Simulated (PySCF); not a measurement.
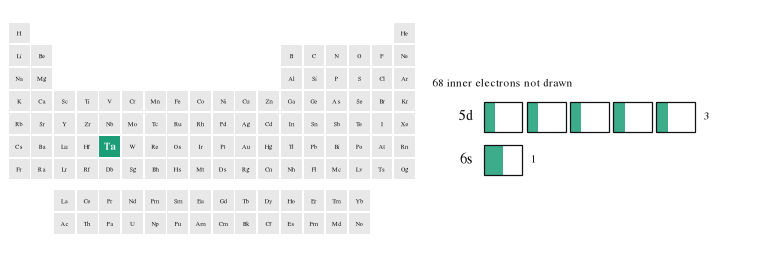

Left, the place of tantalum in the periodic table; right, the outer shells of the nominal configuration: a box for each of the 2l + 1 orbitals, shaded by the share of the shell that is filled, with the electron count at the right.

**Atomic calculation, with input and output: Ta⁺**

System: Ta⁺, configuration 1s2 2s2 2p6 3s2 3p6 3d10 4s2 4p6 4d10 4f14 5s2 5p6 5d3 6s1, multiplicity 5.
Method: unrestricted PBE0, def2-QZVPPD with ECP60, scalar-relativistic core potential (PySCF).

Input:
```python
from pyscf import gto, scf, dft, mp, cc
mol = gto.M(atom="Ta 0 0 0", charge=1, spin=4, symmetry="D2h",
            basis="def2-QZVPPD",
            ecp="def2-QZVPPD")
mf = dft.UKS(mol, xc="PBE0")
mf.irrep_nelec = {'Ag': (2, 1), 'B1g': (1, 0), 'B2g': (1, 0), 'B3g': (1, 0), 'B1u': (1, 1), 'B2u': (1, 1), 'B3u': (1, 1)}
mf.kernel()
```

The script is an equivalent of what the driver set up; the driver started from orbitals of its own, so the log can be shorter than this script's would be, and it computed the properties (radii, ⟨L²⟩, response) afterwards. It held the occupations shell by shell, which the script's counts by irreducible representation don't always enforce.

The program's output (extracts):
```
damping factor = 0
level_shift factor = 0
DIIS = <class 'pyscf.scf.diis.CDIIS'>
diis_start_cycle = 1
diis_space = 10
diis_damp = 0
SCF conv_tol = 1e-09
SCF conv_tol_grad = None
number electrons alpha = 8  beta = 4
XC functionals = PBE0
    C. Adamo and V. Barone.,  J. Chem. Phys. 110, 6158 (1999)
    M. Ernzerhof and G. E. Scuseria.,  J. Chem. Phys. 110, 5029 (1999)
cycle= 1 E= -56.5655246028402  delta_E= -0.00388  |g|= 0.0124  |ddm|= 0.298
cycle= 2 E= -56.5656010628453  delta_E= -7.65e-05  |g|= 0.00557  |ddm|= 0.0217
cycle= 3 E= -56.5656138327049  delta_E= -1.28e-05  |g|= 0.000487  |ddm|= 0.0112
cycle= 4 E= -56.565614011425  delta_E= -1.79e-07  |g|= 2.28e-05  |ddm|= 0.00146
cycle= 5 E= -56.5656140117942  delta_E= -3.69e-10  |g|= 8.62e-07  |ddm|= 0.000102
converged SCF energy = -56.5656140117942  <S^2> = 6.0015973  2S+1 = 5.0006389
```

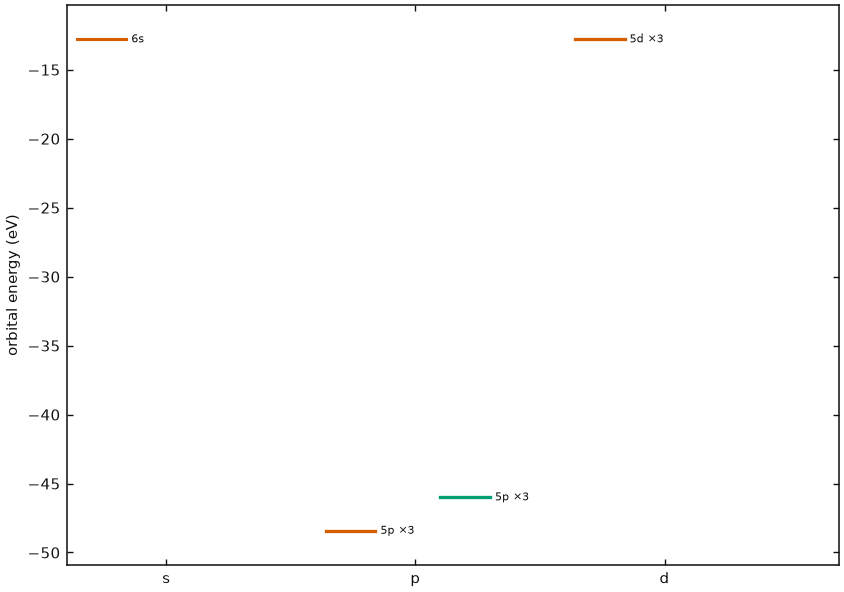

Orbital energies of the mean field, from the top down to −48.4 eV, by angular momentum, α spin at the left of each column and β at the right; ×n counts the orbitals under one label. The highest filled orbital is 5d α at −12.8 eV, the lowest empty one d α at −9.32 eV.

Results in brief:

- outcome: converged
- total energy (valence electrons, under a core potential): −56.565614 hartree
- ⟨S²⟩: 6.002
- ⟨L²⟩: 12.02
- SCF iterations: 5
- hardware: 1 CPU thread, shared host
- CPU time: 1.2 s (integrals apart)
